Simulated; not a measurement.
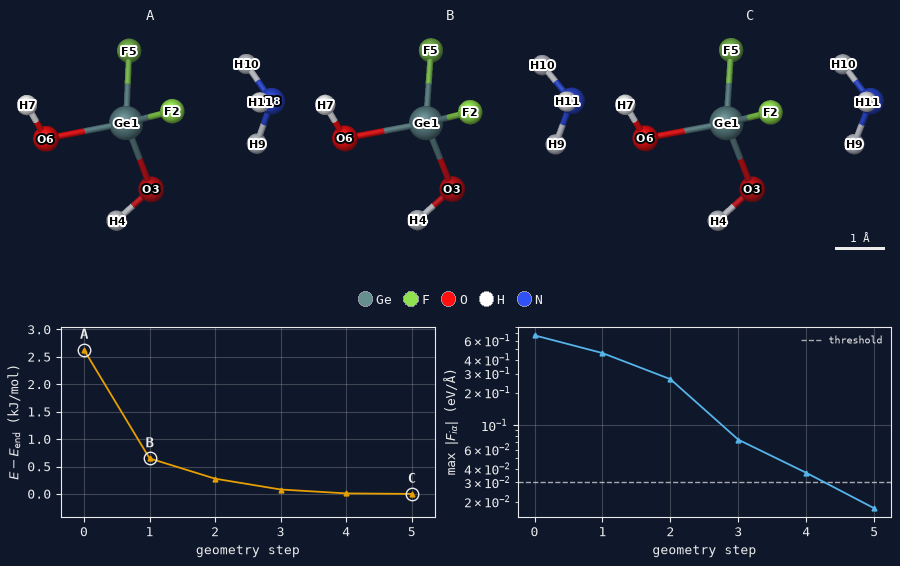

Frames of a relaxation of GeNH$_{5}$O$_{2}$F$_{2}$, marked on the history of the run. The picture is a ball-and-stick view, seen at a tilt.

The run was meant to prepare an end point of a later path (reaction) calculation, from a guessed geometry; whether the relaxed structure still is that end point isn't judged here.

These are results of RKS PBE0-D4/def2-SVP, not measurements. (no spin polarisation; force threshold 0.03 eV/Å; at most 50 steps)

**What happens along the run?**

After 5 geometry steps the energy has fallen by 2.63 kJ/mol. The largest force component goes from 0.67 to 0.017 eV/Å. The atom that moves furthest after the best rigid fit is H11 (0.15 Å). By element the largest moves are H 0.15 Å, F 0.09 Å, N 0.05 Å, O 0.05 Å, Ge 0.02 Å. Among the contacts that change: N8–H11 1.035 → 1.016 Å, Ge1–F2 1.702 → 1.721 Å. From step 0 to 1: H11 moves most (0.14 Å), energy −1.98 kJ/mol. From step 1 to 5: H9 moves most (0.03 Å), energy −0.65 kJ/mol.

The PBE0-D4/def2-SVP relaxation behind this (11 atoms in its input) took 13 s of wall time on 4 threads of Arm Neoverse V2, with a peak memory of 0.34 GiB. Command: `dft run input.yaml --threads 4 --pin off --max-ram 5120MiB --backend cpu --events-out ev --progress --plain --runs-dir out`. The host was shared, and the program was a development build.
